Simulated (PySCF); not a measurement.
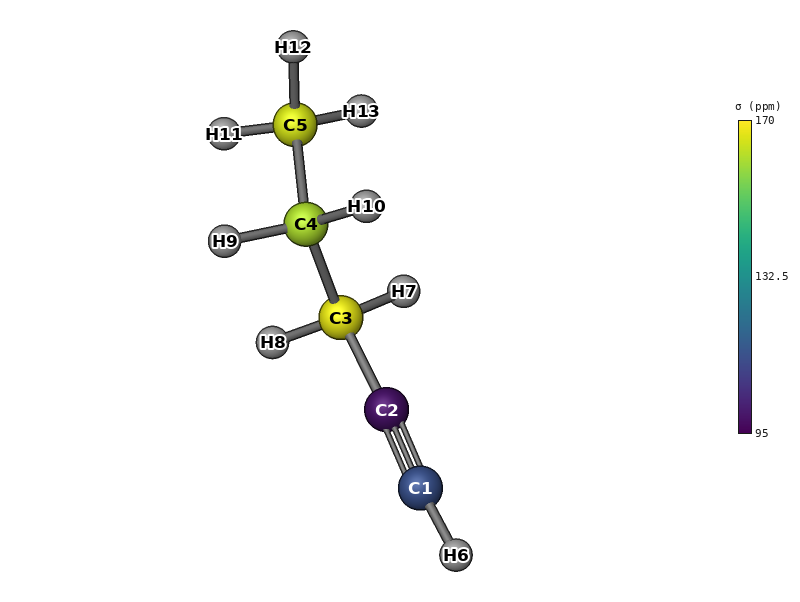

Atoms are coloured by their isotropic NMR shieldings (C only, the others grey). Geometry: a frame of a GFN2-xTB molecular-dynamics simulation, not a minimum. Method: GIAO PBE0/pcSseg-1 NMR shielding, non-relativistic, gas phase (PySCF 2.14.0).

Give the isotropic NMR shieldings of the C atoms atom by atom.

```tsv
atom	σ (ppm)
C1	113.8
C2	98.9
C3	167.0
C4	160.8
C5	164.8
```

Timing: the PBE0/pcSseg-1 NMR shielding run behind this (13 atoms in its input) needed 20 s on one thread (processor not recorded).
